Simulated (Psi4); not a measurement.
# triplet Si2H5Cl: levels of theory compared

Wanted: a comparison of 5 runs (U-r2SCAN/cc-pVDZ, U-revPBE/cc-pVDZ, UM06-L/cc-pVDZ, UPBE0/cc-pVDZ, UTPSS/cc-pVDZ) of triplet Si2H5Cl. 

The calculation is run with Psi4 1.11.

1 further run of the same task is left out (set aside as unsound or not needed).

### 1 The molecule

The species is Si2H5Cl (8 atoms), meant as a triplet with charge 0. SMILES of the parent species: `[SiH3][SiH2]Cl`. The shape is that of a PBE0-D4/def2-TZVP optimisation. That shape belongs to the parent species and isn't relaxed for this state.

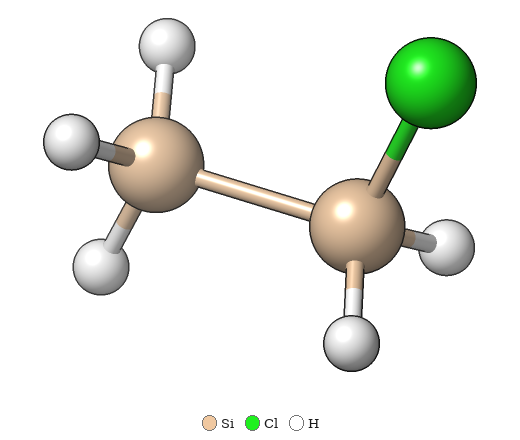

Viewed from a chosen angle; silicon light orange, chlorine green, hydrogen white.

### 2 Energy and forces at U-r2SCAN/cc-pVDZ (run 1)

clh5si2.py reads:

```python
import psi4

psi4.set_memory('2200 MB')
psi4.set_num_threads(1)
psi4.core.set_output_file('output.dat', False)

geom = psi4.geometry("""
0 3
Si
Si 1 2.337877
Cl 2 2.064511 1 108.68745
H 1 1.488032 2 109.60638 3 -179.90149
H 1 1.485871 4 109.27714 2 120.06502
H 1 1.485873 5 109.49243 4 -119.66988
H 2 1.484829 3 107.737 1 -121.39253
H 2 1.484843 7 108.84859 3 116.56042
symmetry c1
""")

psi4.set_options({
    'basis': 'cc-pVDZ',
    'reference': 'uks',
    'puream': True,
    'e_convergence': 1e-09,
    'd_convergence': 1e-08,
    'scf_type': 'pk',
    'dft_radial_points': 99,
    'dft_spherical_points': 590,
    'maxiter': 100,
})

result, w = psi4.gradient("r2scan", return_wfn=True)
psi4.oeprop(w, "QUADRUPOLE", "MULLIKEN_CHARGES", "MAYER_INDICES")
print('gradient / Eh bohr^-1')
print(result.np.round(6))
print(f'energy = {w.energy():.10f} Eh')
```

Started as:

```bash
python clh5si2.py
```

output.dat:

```text
[...]
  Running in c1 symmetry.
[...]
  Nuclear repulsion =  191.508280446537668
[...]
  Multiplicity = 3
[...]
  Nalpha       = 26
  Nbeta        = 24
[...]
    Number of basis functions: 79
[...]
   @UKS iter   1: -1041.80254726760859    2.00877e-02   4.30001e-03 ADIIS/DIIS
[...]
   @UKS iter  15: -1041.92722063522092   -2.72848e-12   5.89527e-09 DIIS
[...]
   @S^2 Observed:                2.004884373E+00
[...]
  @UKS Final Energy: -1041.92722063522092
   => Energetics <=
    Nuclear Repulsion Energy =            191.5082804465376682
    One-Electron Energy =               -1821.5294892064821397
    Two-Electron Energy =                 659.9199721847712681
    DFT Exchange-Correlation Energy =     -71.8259840600476025
    Empirical Dispersion Energy =           0.0000000000000000
    VV10 Nonlocal Energy =                  0.0000000000000000
    Total Energy =                      -1041.9272206352209196
[...]
  -Total Gradient:
     Atom            X                  Y                   Z
    ------   -----------------  -----------------  -----------------
       1        0.000067736691    -0.003265810593     0.006483581589
       2        0.000051382977    -0.048878339343    -0.001852815581
       3       -0.000011359033     0.053214505992    -0.023051772091
       4       -0.000067834154    -0.009732501479     0.010928549992
       5        0.008034464651     0.000825467253    -0.002025284218
       6       -0.008070375787     0.000857681570    -0.001954632098
       7       -0.009242169501     0.003747108802     0.005541236112
       8        0.009238182619     0.003767639493     0.005532128250
[...]
 Multipole Moments:
 ------------------------------------------------------------------------------------
     Multipole            Electronic (a.u.)      Nuclear  (a.u.)        Total (a.u.)
 ------------------------------------------------------------------------------------
 L = 1.  Multiply by 2.5417464519 to convert [e a0] to [Debye]
 Dipole X            :          0.0020722           -0.0016957            0.0003765
 Dipole Y            :         -5.5282785            5.7064028            0.1781243
 Dipole Z            :          5.2050321           -5.6203767           -0.4153446
 Magnitude           :                                                    0.4519287
 L = 2.  Multiply by 1.3450342976 to convert [e a0^2] to [Debye ang]
 Quadrupole XX       :        -52.7425918           20.9319448          -31.8106470
 Quadrupole XY       :          0.0070518           -0.0053668            0.0016849
[...]
  Mulliken Charges: (a.u.)
   Center  Symbol    Alpha    Beta     Spin     Total
       1    SI     7.18930  6.66643  0.52287  0.14427
       2    SI     7.50400  6.54616  0.95784 -0.05016
       3    CL     8.70319  8.37651  0.32669 -0.07970
       4     H     0.56098  0.45344  0.10753 -0.01442
       5     H     0.52042  0.49407  0.02635 -0.01449
       6     H     0.52078  0.49389  0.02688 -0.01467
       7     H     0.50064  0.48481  0.01583  0.01455
       8     H     0.50069  0.48468  0.01601  0.01462
   Total alpha = 26.00000, Total beta = 24.00000, Total charge =  0.00000
[...]
```

The script printed:

```text
gradient / Eh bohr^-1
[[ 6.8000e-05 -3.2660e-03  6.4840e-03]
 [ 5.1000e-05 -4.8878e-02 -1.8530e-03]
 [-1.1000e-05  5.3215e-02 -2.3052e-02]
 [-6.8000e-05 -9.7330e-03  1.0929e-02]
 [ 8.0340e-03  8.2500e-04 -2.0250e-03]
 [-8.0700e-03  8.5800e-04 -1.9550e-03]
 [-9.2420e-03  3.7470e-03  5.5410e-03]
 [ 9.2380e-03  3.7680e-03  5.5320e-03]]
energy = -1041.9272206352 Eh
```

Run time: 2.8 min. Hardware: 1 thread of Intel Xeon Platinum 8259CL at 2.50GHz (Skylake/Cascade Lake), shared host; peak memory 1.5 GiB.

### 3 A single-point energy at U-revPBE/cc-pVDZ (run 2)

clh5si2.json reads:

```json
{
 "schema_name": "qcschema_input",
 "schema_version": 1,
 "molecule": {
  "schema_name": "qcschema_molecule",
  "schema_version": 2,
  "symbols": ["Si", "Si", "Cl", "H", "H", "H", "H", "H"],
  "geometry": [-1.33509151, 1.6663605, -0.73756011, 1.08356896, -1.77407489, 0.61586174, 4.59505804, -0.47791174, 1.71587132, -3.87960773, 0.77497668, -1.53634734, -0.06481761, 2.91150104, -2.91017823, -1.61477097, 3.50676477, 1.36457123, -0.07899055, -3.06664756, 2.81833754, 1.46869514, -3.64887217, -1.43600288],
  "molecular_charge": 0,
  "molecular_multiplicity": 3,
  "fix_symmetry": "c1"
 },
 "driver": "energy",
 "model": {
  "method": "revpbe",
  "basis": "cc-pVDZ"
 },
 "keywords": {
  "reference": "uks",
  "puream": true,
  "e_convergence": 1e-09,
  "d_convergence": 1e-08,
  "scf_type": "pk",
  "dft_radial_points": 99,
  "dft_spherical_points": 590,
  "maxiter": 100,
  "scf_properties": ["QUADRUPOLE", "MAYER_INDICES", "LOWDIN_CHARGES"]
 }
}
```

Started as:

```bash
psi4 --qcschema clh5si2.json -n 1 --memory 2200MB
```

stdout:

```text
[...]
  Running in c1 symmetry.
[...]
  Nuclear repulsion =  191.508261892085386
[...]
  Multiplicity = 3
[...]
  Nalpha       = 26
  Nbeta        = 24
[...]
    Number of basis functions: 79
[...]
   @UKS iter   1: -1041.65465051229421    6.62839e-02   4.79731e-03 ADIIS/DIIS
[...]
   @UKS iter  14: -1041.81340162634115   -6.36646e-12   7.48620e-09 DIIS
[...]
   @S^2 Observed:                2.002518999E+00
[...]
    Orbital Energies [Eh]
    ---------------------
    Alpha Occupied:
       1A   -100.700224     2A    -65.478646     3A    -65.478020
       4A     -9.190815     5A     -7.006044     6A     -7.003654
       7A     -6.998166     8A     -5.099751     9A     -5.098920
      10A     -3.509984    11A     -3.507905    12A     -3.504601
      13A     -3.504000    14A     -3.503000    15A     -3.502372
      16A     -0.772760    17A     -0.542231    18A     -0.473972
      19A     -0.366582    20A     -0.354724    21A     -0.341672
      22A     -0.327212    23A     -0.326676    24A     -0.286998
      25A     -0.285732    26A     -0.064033
    Alpha Virtual:
[...]
  @UKS Final Energy: -1041.81340162634115
   => Energetics <=
    Nuclear Repulsion Energy =            191.5082618920853861
    One-Electron Energy =               -1821.6262686662003034
    Two-Electron Energy =                 660.0015043783289457
    DFT Exchange-Correlation Energy =     -71.6968992305551467
    Empirical Dispersion Energy =           0.0000000000000000
    VV10 Nonlocal Energy =                  0.0000000000000000
    Total Energy =                      -1041.8134016263411468
[...]
 Multipole Moments:
 ------------------------------------------------------------------------------------
     Multipole            Electronic (a.u.)      Nuclear  (a.u.)        Total (a.u.)
 ------------------------------------------------------------------------------------
 L = 1.  Multiply by 2.5417464519 to convert [e a0] to [Debye]
 Dipole X            :          7.1748450           -7.4416977           -0.2668527
 Dipole Y            :         -0.6776974            0.8721677            0.1944703
 Dipole Z            :          2.7070882           -2.8305720           -0.1234838
 Magnitude           :                                                    0.3525299
 L = 2.  Multiply by 1.3450342976 to convert [e a0^2] to [Debye ang]
 Quadrupole XX       :       -354.8569025          322.0795746          -32.7773279
 Quadrupole XY       :         94.9987316          -96.6016733           -1.6029417
[...]
```

The result, in JSON:

```text
{
 "driver": "energy",
 "model": {
  "method": "revpbe",
  "basis": "cc-pVDZ"
 },
 "success": true,
 "return_result": -1041.8134016263411,
 "properties": {
  "calcinfo_nbasis": 79,
  "calcinfo_nmo": 79,
  "calcinfo_nalpha": 26,
  "calcinfo_nbeta": 24,
  "calcinfo_natom": 8,
  "nuclear_repulsion_energy": 191.5082618920854,
  "return_energy": -1041.8134016263411,
  "scf_one_electron_energy": -1821.6262686662003,
  "scf_two_electron_energy": 660.001504378329,
  "scf_xc_energy": -71.69689923055515,
  "scf_dipole_moment": [-0.26685270706803, 0.19447031236438173, -0.12348378969536711],
  "scf_total_energy": -1041.8134016263411,
  "scf_iterations": 14
 }
}
```

It took 55 s on 1 thread of Intel Xeon Platinum 8259CL at 2.50GHz (Skylake/Cascade Lake), shared host; peak memory 1.3 GiB.

Runs 3 to 4 aren't shown in full; the table further down has their settings and results.

### 4 Energy and gradient at UTPSS/cc-pVDZ (run 5)

clh5si2.inp reads:

```
memory 2.2 GB

molecule {
  0 3
  Si    -1.33509151     1.66636050    -0.73756011
  Si     1.08356896    -1.77407489     0.61586174
  Cl     4.59505804    -0.47791174     1.71587132
  H     -3.87960773     0.77497668    -1.53634734
  H     -0.06481761     2.91150104    -2.91017823
  H     -1.61477097     3.50676477     1.36457123
  H     -0.07899055    -3.06664756     2.81833754
  H      1.46869514    -3.64887217    -1.43600288
  units bohr
  symmetry c1
  no_reorient
  no_com
}

set globals {
  basis cc-pVDZ
  reference uks
  puream true
  e_convergence 1e-09
  d_convergence 1e-08
  scf_type pk
  dft_radial_points 99
  dft_spherical_points 590
  maxiter 100
}

gradient("tpss")
```

Started as:

```bash
psi4 -n 1 clh5si2.inp clh5si2.out
```

clh5si2.out:

```text
[...]
  Running in c1 symmetry.
[...]
  Nuclear repulsion =  191.508261892085386
[...]
  Multiplicity = 3
[...]
  Nalpha       = 26
  Nbeta        = 24
[...]
    Number of basis functions: 79
[...]
   @UKS iter   1: -1041.96271304079346    1.29469e-02   4.38674e-03 DIIS/ADIIS
[...]
   @UKS iter  14: -1042.09513011593913   -4.54747e-12   7.61481e-09 DIIS
[...]
   @S^2 Observed:                2.002933903E+00
[...]
    Orbital Energies [Eh]
    ---------------------
    Alpha Occupied:
       1A   -101.013656     2A    -65.735901     3A    -65.735149
       4A     -9.254893     5A     -7.031863     6A     -7.029128
       7A     -7.023792     8A     -5.156751     9A     -5.155839
      10A     -3.536461    11A     -3.534323    12A     -3.530960
      13A     -3.530155    14A     -3.529187    15A     -3.528346
      16A     -0.789365    17A     -0.553808    18A     -0.484693
      19A     -0.374604    20A     -0.365318    21A     -0.349496
      22A     -0.338659    23A     -0.338057    24A     -0.294874
      25A     -0.293870    26A     -0.066134
    Alpha Virtual:
[...]
  @UKS Final Energy: -1042.09513011593913
   => Energetics <=
    Nuclear Repulsion Energy =            191.5082618920853861
    One-Electron Energy =               -1821.5700628883064383
    Two-Electron Energy =                 659.9635600748392790
    DFT Exchange-Correlation Energy =     -71.9968891945573688
    Empirical Dispersion Energy =           0.0000000000000000
    VV10 Nonlocal Energy =                  0.0000000000000000
    Total Energy =                      -1042.0951301159391278
[...]
 Multipole Moments:
 ------------------------------------------------------------------------------------
     Multipole            Electronic (a.u.)      Nuclear  (a.u.)        Total (a.u.)
 ------------------------------------------------------------------------------------
 L = 1.  Multiply by 2.5417464519 to convert [e a0] to [Debye]
 Dipole X            :        -70.6914989           70.4251793           -0.2663196
 Dipole Y            :          9.3438621           -9.1547783            0.1890838
 Dipole Z            :        -25.8889025           25.7664156           -0.1224870
 Magnitude           :                                                    0.3488293
[...]
  -Total Gradient:
     Atom            X                  Y                   Z
    ------   -----------------  -----------------  -----------------
       1        0.006829657073    -0.002606661281     0.002919898154
       2        0.040515630726     0.031033321797     0.010532850926
       3       -0.058052545225    -0.015534177204    -0.019005972053
       4        0.013506631769    -0.003399134876     0.005312149834
       5       -0.004005847896     0.002526638293     0.006127174375
       6        0.001037967596     0.000559310081    -0.007672648783
       7        0.002942150824    -0.007362167939    -0.006922074786
       8       -0.002772087619    -0.005217053011     0.008709139829
[...]
```

Run time: 3.5 min. Hardware: 1 thread of Intel Xeon Platinum 8259CL at 2.50GHz (Skylake/Cascade Lake), shared host; peak memory 1.5 GiB.

### 5 The series

```csv
run,level,task,energy (Eh),dipole moment (D),HOMO energy (eV),⟨S²⟩,wall time
1,U-r2SCAN/cc-pVDZ,gradient,-1041.927221,1.15,-1.96,2.005,2.8 min
2,U-revPBE/cc-pVDZ,energy,-1041.813402,0.90,-1.74,2.003,55 s
3,UM06-L/cc-pVDZ,gradient,-1042.010238,1.27,-1.74,2.004,2.5 min
4,UPBE0/cc-pVDZ,gradient,-1041.612183,1.27,-2.59,2.004,1.9 min
5,UTPSS/cc-pVDZ,gradient,-1042.095130,0.89,-1.80,2.003,3.5 min
```

### 6 Results

```
                                 quantity           value
                      run 5: total energy  -1042.09513 Eh
                     run 5: dipole moment          0.89 D
run 5: HOMO energy (highest over α and β)        -1.80 eV
                              run 5: ⟨S²⟩           2.003
          run 5: largest force on an atom      3.241 eV/Å
```

What this shows: The dipole moment (its size) runs from 0.89 D (UTPSS/cc-pVDZ) to 1.27 D (UM06-L/cc-pVDZ). Totals of different functionals can't be ranked against each other. All runs together took 12 min, the longest 3.5 min.
